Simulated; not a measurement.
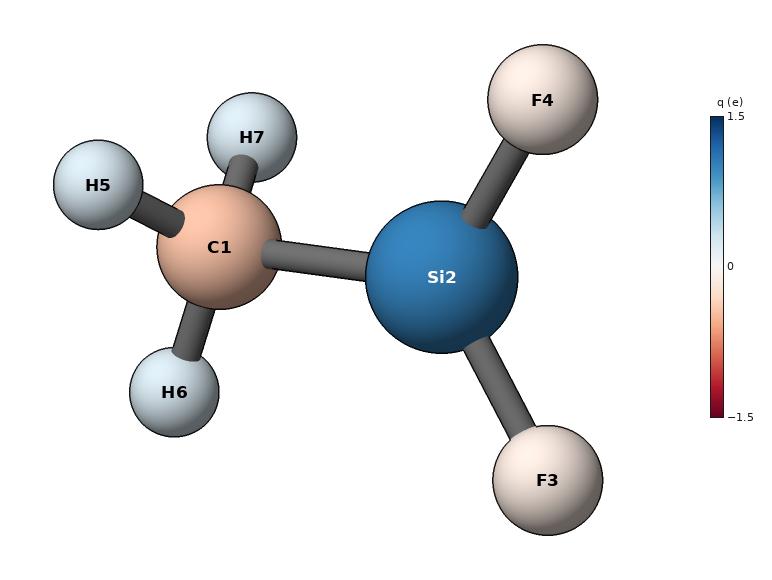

Atoms are coloured by their Mulliken charges. Charge +1, singlet. The geometry was computed by an optimisation with PBE0-D4/def2-TZVP. No frequency run is at hand to confirm it as a minimum. Method: RKS PBE0-D4/def2-TZVP.

### Which atom carries the highest charge (most positive or least negative)?

Si2 (1.02 e).

### And the lowest?

C1 (−0.44 e).

List the Mulliken charges.

| atom | value (e) |
| --- | --- |
| C1 | −0.44 |
| Si2 | 1.02 |
| F3 | −0.13 |
| F4 | −0.14 |
| H5 | 0.23 |
| H6 | 0.23 |
| H7 | 0.23 |

Mulliken values depend strongly on the basis set and can even reverse the polarity of a bond.

Timing: the PBE0-D4/def2-TZVP relaxation behind this (7 atoms in its input) took 27 s of wall time on 2 threads of Intel Xeon Platinum 8259CL. The host was shared, and the program was a development build.
